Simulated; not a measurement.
# Simulated STM of Mg(0001)-(√3×√3)R30°-Fe surface alloy, part 2 of 3

What would an STM show on Mg(0001)-(√3×√3)R30°-Fe surface alloy at several biases?

Plane-wave DFT, PBEsol, built-in PAW (the session's first sound run).

So far, work function, upper face (eV): step 2 (relaxing the slab) 3.87.

**3. Band densities for the images**

This step: plane-wave DFT, PBEsol, built-in PAW; Tersoff-Hamann images.

In the Tersoff-Hamann model the current follows the density of the states between the Fermi level and the bias, at the tip's place. That density is a faint tail, so the mesh is dense, empty bands are added and converged tightly, and narrow windows give the spectrum.

File input.yaml:

```yaml
crystal:
  lattice:
    - [5.5598830923, 0.0, 0.0]
    - [2.7799415461, 4.815, 0.0]
    - [0.0, 0.0, 25.11956]
  atoms:
    - { symbol: Mg, position: [1.7e-09, 0.3333333317, 0.3383817232] }
    - { symbol: Mg, position: [0.3333333317, 0.6666666667, 0.3383817232] }
    - { symbol: Mg, position: [0.6666666667, 1.7e-09, 0.3383817232] }
    - { symbol: Mg, position: [0.0, 0.0, 0.4421462796] }
    - { symbol: Mg, position: [0.3333333333, 0.3333333333, 0.4421462796] }
    - { symbol: Mg, position: [0.6666666667, 0.6666666667, 0.4421462796] }
    - { symbol: Mg, position: [-0.0060385809, 0.3393719142, 0.5459329967] }
    - { symbol: Mg, position: [0.3393719142, 0.6666666667, 0.5459329967] }
    - { symbol: Mg, position: [0.6666666667, -0.0060385809, 0.5459329967] }
    - { symbol: Mg, position: [0.0, 0.0, 0.6452264398] }
    - { symbol: Mg, position: [0.3333333333, 0.3333333333, 0.6452264398] }
    - { symbol: Fe, position: [0.6666666667, 0.6666666667, 0.6288288768], spin: 3.0 }
magnetization:
  spin_polarized: true
kpoints:
  mp_grid: { grid: [12, 12, 1] }
hamiltonian:
  xc: pbesol
scf:
  occupations: { method: fermi_dirac, width: 0.05 }
  convergence: { dr2_threshold: 1.0e-09 }
  n_extra_bands: 25
efield:
  axis: 3
  dipole_correction: true
  ramp_position: 0.97
  ramp_width: 0.06
output:
  band_densities:
    - { e_range: [-0.05, 0] }
    - { e_range: [-0.4, 0] }
    - { e_range: [-1.2, 0] }
    - { e_range: [0, 0.05] }
    - { e_range: [0, 0.4] }
    - { e_range: [0, 1.2] }
    - { e_range: [-2.0, -1.8] }
    - { e_range: [-1.8, -1.6] }
    - { e_range: [-1.6, -1.4] }
    - { e_range: [-1.4, -1.2] }
    - { e_range: [-1.2, -1.0] }
    - { e_range: [-1.0, -0.8] }
    - { e_range: [-0.8, -0.6] }
    - { e_range: [-0.6, -0.4] }
    - { e_range: [-0.4, -0.2] }
    - { e_range: [-0.2, 0.0] }
    - { e_range: [0.0, 0.2] }
    - { e_range: [0.2, 0.4] }
    - { e_range: [0.4, 0.6] }
    - { e_range: [0.6, 0.8] }
    - { e_range: [0.8, 1.0] }
    - { e_range: [1.0, 1.2] }
    - { e_range: [1.2, 1.4] }
    - { e_range: [1.4, 1.6] }
    - { e_range: [1.6, 1.8] }
    - { e_range: [1.8, 2.0] }
  band_residual_tolerance: 0.0001
  dos: { projected: true, e_range: [-5, 4] }
  write_potential: true
  write_density: true
  volumetric_format: npy
```

Started as:

```sh
> dft run input.yaml --threads 4 --pin off --max-ram 6144MiB --backend cpu --events-out ev --progress --plain --runs-dir out
```

Numbers of over 12 decimals in the logs are rounded to 6 here.

What it wrote:

```text
[...]
Crystal: 12 atoms, lattice volume = 672.472 Å³
Basis set: ecut = 420 eV, 13163 PW (Γ)
Bands: 88, of which v1, the nominal top of the filled ones, is band 63 counted from 1 (62 counted from 0)
Symmetry: 6 space group operations
k-points: 19 of 144 (time reversal used)
[...]
Starting moments: Σ|m| = 3 μB on 1 of 12 sites
[...]
SCF iter   1: F=—  HF=-25477.322209 eV  |F-HF|=—  |Δ(HF+E_count)|=         —  Δρ=1.17e-2 (↑7.03e-3 ↓1.17e-2)  dr2=1.32e1  dr2_m=6.47e-2  M=2.533 μB ∫|m|=3.094 μB  β_m=1.00  ethr=3.10e-3  p=0.000 e·Å  D=6.41e-7 V/Å  ΔV_dip=-0.00 eV  dr2_dipole=2.56e0  V_vac-E_F(+/−)=4.95/4.95 eV  ⟨swp⟩=11.7  Hψ=17250  notcnv=0  defer=139
[...]
SCF iter  15: F=-25477.279771 eV  HF=-25477.279771 eV  |F-HF|=3.64e-12  |Δ(HF+E_count)|=  1.67e-10  Δρ=7.82e-8 (↑3.03e-8 ↓7.82e-8)  dr2=1.36e-10  dr2_m=4.57e-12  M=2.754 μB ∫|m|=3.462 μB  ethr=1.00e-12  p=-0.005 e·Å  D=-1.45e-3 V/Å  ΔV_dip=0.04 eV  dr2_dipole=3.12e-11  V_vac-E_F(+/−)=3.83/3.79 eV  ⟨swp⟩=18.9  Hψ=19123  notcnv=0
SCF 1 converged in 15 iterations: F = -25477.279771 eV  dr2 = 1.36e-10
[...]
SCF converged after 15 iterations
Magnetization: 2.7535 μB (64.3768 up, 61.6232 down)
Absolute magnetization: 3.4626 μB (∫|ρ↑−ρ↓|, with the PAW one-centre terms)
[...]
Per-site moments (μB) at R_I (Å): [(-0.000646657, 1.319268), (-0.000646657, 1.319268), (-0.000646657, 1.319268), (-0.00113808, 1.319268), (-0.00113808, 1.319268), (0.010754, 1.311480), (-0.016748, 1.140724), (-0.016748, 1.140724), (-0.016748, 1.140724), (-0.041083, 1.285990), (-0.041083, 1.285990), (2.841154, 1.140724)]
Free energy (F): -25477.279771 eV
[...]
Internal energy: -25477.209747 eV  (E = F + TS)
E sigma→0 (E₀):  -25477.244759 eV
Entropy (-TS):   -0.070024 eV (-5.835 meV/atom)
Fermi energy:    0.157766 eV
Dipole field:    D = -0.001447 V/Å  (p = -0.005379 e·Å, saw-weighted, corrected)
Work function:   Φ+ = 3.8284 eV   Φ− = 3.7921 eV
[...]
--- Band table (eV; the first three rows and the last of 38) ---
  k-point 0 ↑: bands = [... 59 lower, -0.1071, -0.1071, -0.1022, -0.0621, -0.0621, 0.5307, 0.5458, 0.7046, ... 21 higher]
  k-point 1 ↑: bands = [... 59 lower, -0.5368, -0.5213, -0.2215, 0.1532, 0.3816, 0.4289, 0.4860, 0.8939, ... 21 higher]
  k-point 2 ↑: bands = [... 59 lower, -0.9090, -0.8715, -0.4128, -0.1926, 0.0449, 0.1866, 0.9438, 1.0882, ... 21 higher]
  k-point 18 ↓: bands = [... 59 lower, -0.4445, 0.1010, 0.1010, 0.4692, 0.4692, 0.6886, 1.6001, 1.6001, ... 21 higher]
--- Band densities, each state counted as filled ---
  window                                       electrons  max residual (eV)  cut levels
  e_range: [-0.05, 0]                0.166667 + 0.291667             1.1e-6           0
  e_range: [-0.4, 0]                 1.125000 + 1.881944             2.1e-6           0
  e_range: [-1.2, 0]                 3.423611 + 5.194444             2.1e-6           0
  e_range: [0, 0.05]                 0.208333 + 0.395833             2.6e-6           0
  e_range: [0, 0.4]                  1.180556 + 2.388889             6.8e-6           0
  e_range: [0, 1.2]                  3.250000 + 5.465278             4.7e-5           0
  e_range: [-2, -1.8]                0.541667 + 0.541667             7.4e-7           0
  e_range: [-1.8, -1.6]              0.416667 + 0.541667             6.2e-7           0
  e_range: [-1.6, -1.4]              0.791667 + 0.458333             4.4e-7           0
  e_range: [-1.4, -1.2]              0.333333 + 0.395833             4.3e-7           0
  e_range: [-1.2, -1]                0.541667 + 0.791667             1.1e-6           0
  e_range: [-1, -0.8]                0.500000 + 0.618056             1.1e-6           0
  e_range: [-0.8, -0.6]              0.673611 + 0.805556             1.2e-6           0
  e_range: [-0.6, -0.4]              0.583333 + 1.097222             1.5e-6           0
  e_range: [-0.4, -0.2]              0.541667 + 0.923611             2.1e-6           0
  e_range: [-0.2, 0]                 0.583333 + 0.958333             1.4e-6           0
  e_range: [0, 0.2]                  0.583333 + 1.201389             6.8e-6           0
  e_range: [0.2, 0.4]                0.597222 + 1.187500             6.5e-6           0
  e_range: [0.4, 0.6]                0.493056 + 1.055556             6.3e-6           0
  e_range: [0.6, 0.8]                0.312500 + 0.833333             4.3e-6           0
  e_range: [0.8, 1]                  0.722222 + 0.583333             4.5e-5           0
  e_range: [1, 1.2]                  0.541667 + 0.604167             4.7e-5           0
  e_range: [1.2, 1.4]                0.833333 + 0.534722             2.7e-5           0
  e_range: [1.4, 1.6]                0.381944 + 0.916667             1.9e-5           0
  e_range: [1.6, 1.8]                0.750000 + 0.590278             2.3e-5           0
  e_range: [1.8, 2]                  0.763889 + 0.555556             2.3e-5           0
```

Run time: 3.3 min. Hardware: 4 threads of Arm Neoverse N1, shared host; peak memory 3.1 GiB; 13 min of CPU time.

Numbers from this step:

```yaml
energy_at_zero_smearing: -25477.2448 eV
total_moment: 2.754 μB
work_function_upper_face: 3.828 eV
work_function_lower_face: 3.792 eV
dipole_along_the_normal: -0.005379 e·Å
decay_constant_at_minus_0p05_v: 1.013 Å⁻¹
decay_constant_at_minus_0p4_v: 1.044 Å⁻¹
decay_constant_at_minus_1p2_v: 1.072 Å⁻¹
decay_constant_at_plus_0p05_v: 1.037 Å⁻¹
decay_constant_at_plus_0p4_v: 1.015 Å⁻¹
decay_constant_at_plus_1p2_v: 0.9903 Å⁻¹
step_between_the_vacuum_levels: 0.03636 eV
```

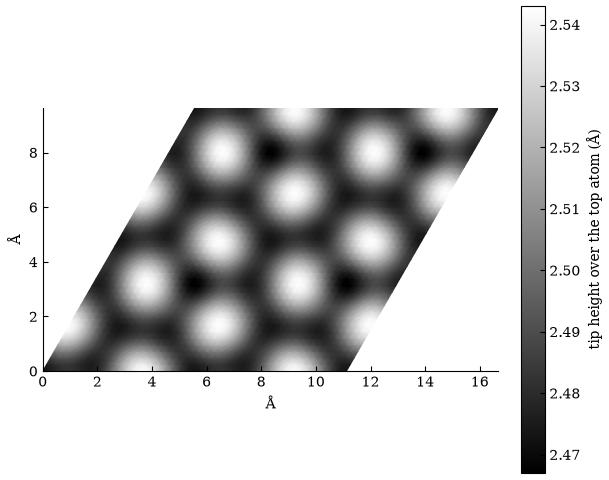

Tip height over the top atom over a1 and a2. Constant current at the density 1.315e-04 e/Å^3, sample bias +0.05 V. The cell is repeated, with its origin at the lower left corner.

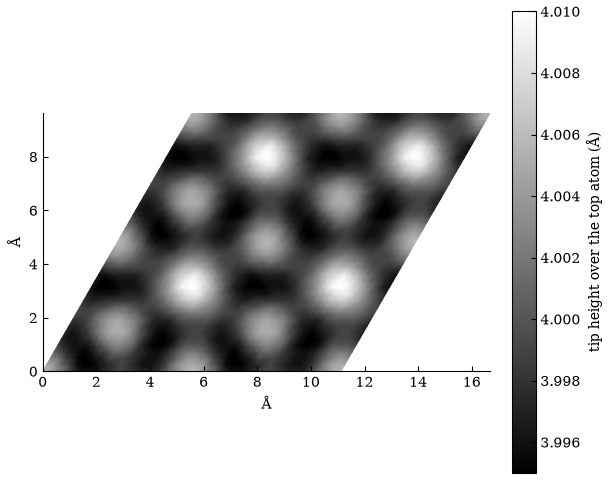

Tip height over the top atom over a1 and a2. Constant current at the density 1.384e-04 e/Å^3, sample bias +1.2 V. The cell is repeated, with its origin at the lower left corner.

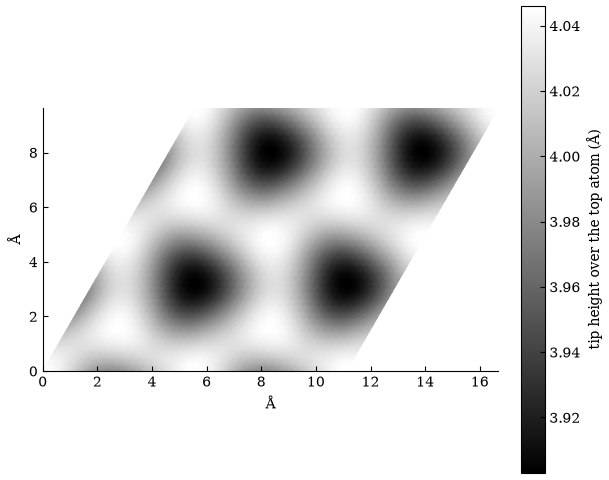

Tip height over the top atom over a1 and a2. Constant current at the density 4.925e-06 e/Å^3, sample bias -0.05 V. The cell is repeated, with its origin at the lower left corner.

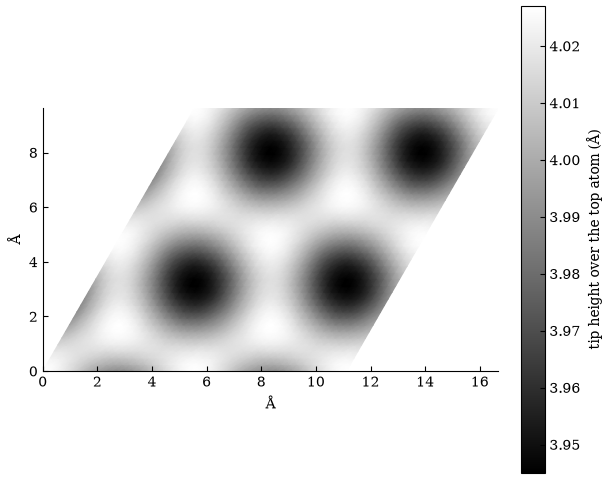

Tip height over the top atom over a1 and a2. Constant current at the density 2.862e-05 e/Å^3, sample bias -0.4 V, tip polarisation 0.4 along the up spin. The cell is repeated, with its origin at the lower left corner.

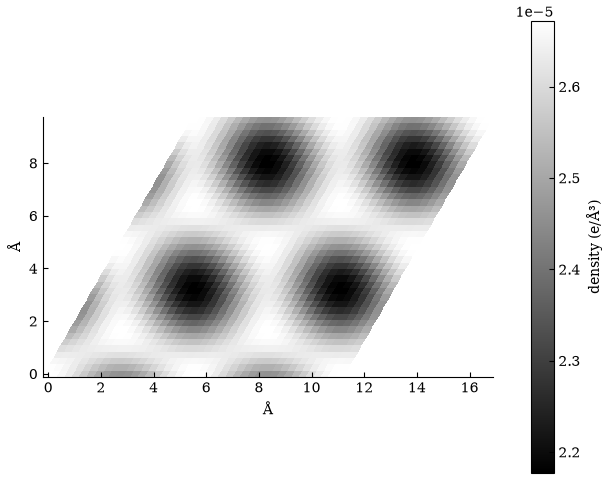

Density over a1 and a2. Constant height 4 Å over the top atom, sample bias -0.4 V. The cell is repeated, with its origin at the lower left corner.

Local density of states 4 A over the top atom against energy, zero at the Fermi level; values in e/(Å³ eV):

```
energy (eV)  mean over the cell  over Fe (atom 12)  over Mg (atom 10)
      -1.90              1.8e-5             1.4e-5             2.1e-5
      -1.70              2.1e-5             1.7e-5             2.4e-5
      -1.50              1.9e-5             1.6e-5             2.1e-5
      -1.30              1.3e-5             8.0e-6             1.6e-5
      -1.10              2.6e-5             1.6e-5             3.2e-5
      -0.90              1.1e-5             8.9e-6             1.2e-5
      -0.70              9.0e-5             6.6e-5             1.0e-4
      -0.50              1.1e-4             6.3e-5             1.3e-4
      -0.30              6.0e-5             5.0e-5             6.4e-5
      -0.10              6.6e-5             5.9e-5             6.9e-5
      -0.03              9.9e-5             8.2e-5             1.1e-4
       0.03              1.2e-4             1.3e-4             1.1e-4
       0.10              1.2e-4             1.1e-4             1.2e-4
       0.30              7.6e-5             6.4e-5             8.2e-5
       0.50              1.4e-4             1.5e-4             1.4e-4
       0.70              1.1e-4             1.3e-4             1.0e-4
       0.90              1.4e-4             1.4e-4             1.4e-4
       1.10              1.1e-4             1.1e-4             1.2e-4
       1.30              1.4e-4             6.8e-5             1.9e-4
       1.50              2.1e-4             1.6e-4             2.5e-4
       1.70              4.7e-4             3.4e-4             5.6e-4
       1.90              4.7e-4             3.4e-4             5.6e-4
```

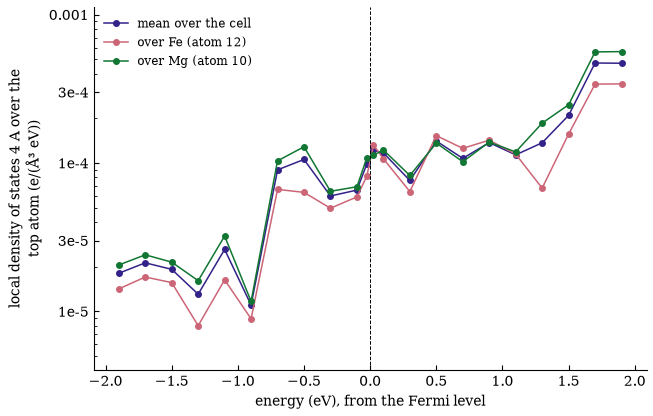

Local density of states 4 A over the top atom against energy.

Table of spin polarisation of the vacuum states at 4 A by energy, zero at the Fermi level:

```
energy (eV)  mean over the cell  over Fe (atom 12)  over Mg (atom 10)
      -1.90              0.0139              0.171            -0.0529
      -1.70              -0.165              0.180             -0.293
      -1.50               0.320              0.486              0.254
      -1.30              -0.418             -0.101             -0.505
      -1.10             -0.0279              0.607             -0.197
      -0.90              -0.188             -0.224             -0.177
      -0.70             -0.0939             0.0786             -0.148
      -0.50              -0.116              0.216             -0.206
      -0.30               0.295              0.447              0.275
      -0.10               0.394              0.441              0.388
      -0.03               0.150              0.249              0.113
       0.03              -0.632             -0.478             -0.728
       0.10               0.129              0.136              0.149
       0.30              -0.397             -0.504             -0.327
       0.50              -0.350             -0.515             -0.248
       0.70              -0.432             -0.580             -0.316
       0.90              0.0397             -0.232              0.190
       1.10              -0.312             -0.699            -0.0587
       1.30             -0.0789              0.110             -0.114
       1.50               0.123             0.0809              0.131
       1.70               0.125              0.170              0.107
       1.90               0.217              0.202              0.226
```

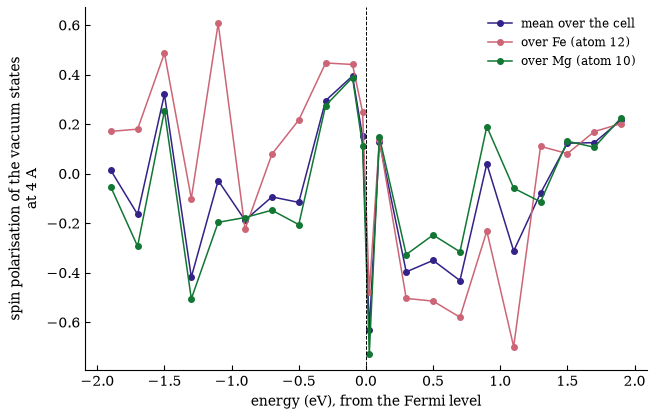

Spin polarisation of the vacuum states at 4 A against energy.

States from 0 to 1.2 eV. Planar mean of the window's density against height over the top atom:

```
height over the top atom (Å)  planar mean of the window's density (e/Å³)
                        1.50                                      0.0122
                        1.75                                     0.00861
                        2.00                                     0.00584
                        2.25                                     0.00383
                        2.50                                     0.00246
                        2.75                                     0.00155
                        3.00                                      9.7e-4
                        3.25                                      6.0e-4
                        3.50                                      3.7e-4
                        3.75                                      2.3e-4
                        4.00                                      1.4e-4
                        4.25                                      8.4e-5
                        4.50                                      5.1e-5
                        4.75                                      3.1e-5
                        5.00                                      1.8e-5
                        5.25                                      1.1e-5
                        5.50                                      6.6e-6
                        5.75                                      3.9e-6
                        6.00                                      2.4e-6
                        6.25                                      1.4e-6
                        6.50                                      8.4e-7
                        6.75                                      5.0e-7
                        7.00                                      3.0e-7
```

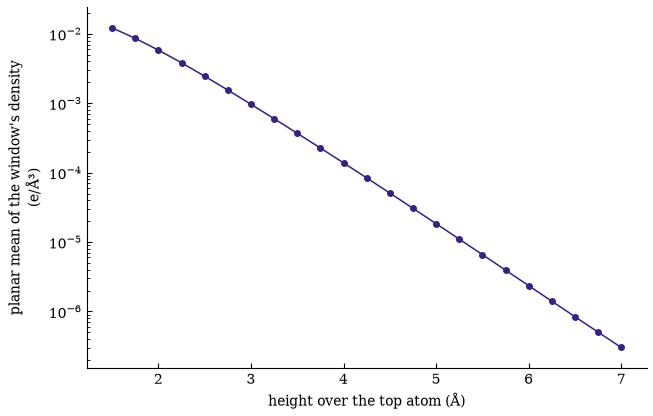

Planar mean of the window's density against height over the top atom.

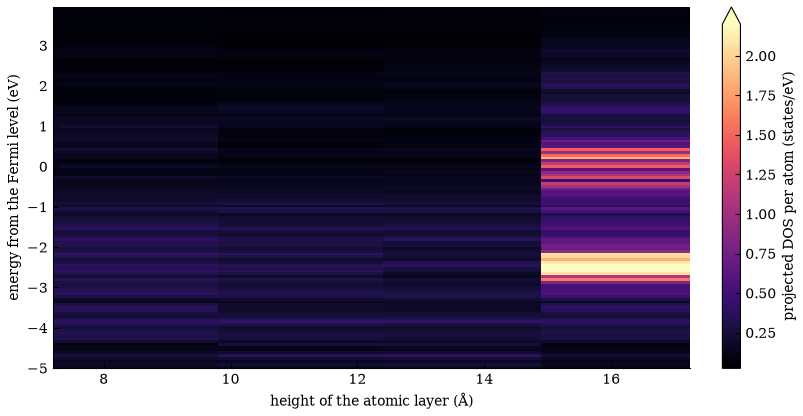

Projected DOS per atom over height of the atomic layer and energy from the Fermi level. Layers: Mg3 Mg3 Mg3 Mg2Fe from below.

Site moment by atom:

```
atom  site moment (μB)
 Mg1              0.00
 Mg2              0.00
 Mg3              0.00
 Mg4              0.00
 Mg5              0.00
 Mg6              0.01
 Mg7             -0.02
 Mg8             -0.02
 Mg9             -0.02
Mg10             -0.04
Mg11             -0.04
Fe12              2.84
```

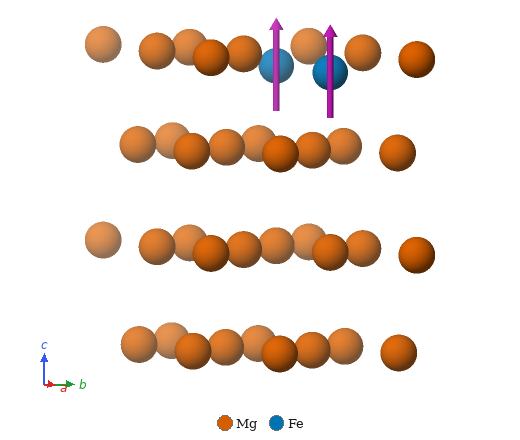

Site moment as arrows, the longest 2.84 μB. Up and down stand for the sign. Arrows give size and sign along the axis of quantisation, drawn up and down the page. 2×1×1 cells are drawn. Some periodic images of atoms are drawn too.

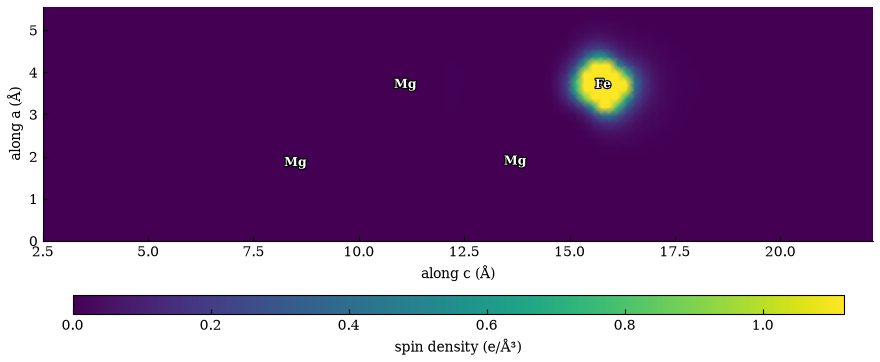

Spin density in the ca plane at fractional y = 0.667, with atoms of Mg and Fe within 0.2 Å of it. The far vacuum is left out of the map.

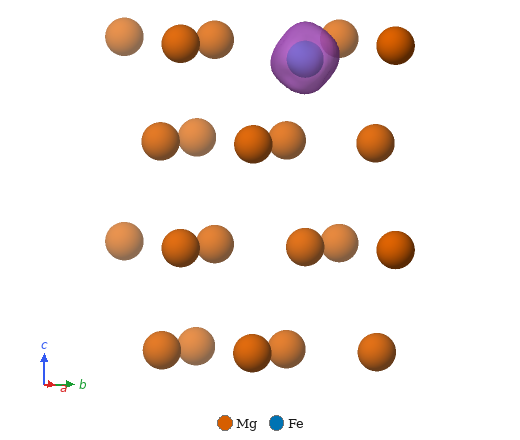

Surface of spin density = 0.2 e/Å³, which holds about 70 % of the integral of its size.

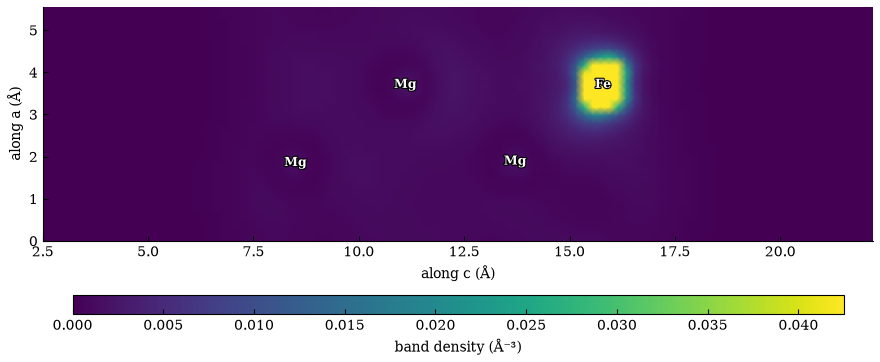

Band density in the ca plane at fractional y = 0.667, with atoms of Mg and Fe within 0.2 Å of it. The far vacuum is left out of the map.

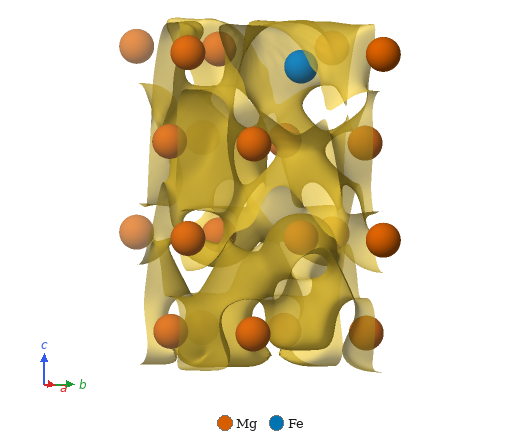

Surface of band density = 0.0011 Å⁻³, which holds about 70 % of the integral of its size.

(Part 2 of 3 ends here.)

[Logs are printed without paths, hosts, clocks, repeated set-up lines and the standing remarks that a program may print on its own settings, such as how far it seeks lower states.]

[Hosts, paths, dates, database ids (printed as entryN), source tags and the programs' standing remarks are cut or masked in the printed files.]
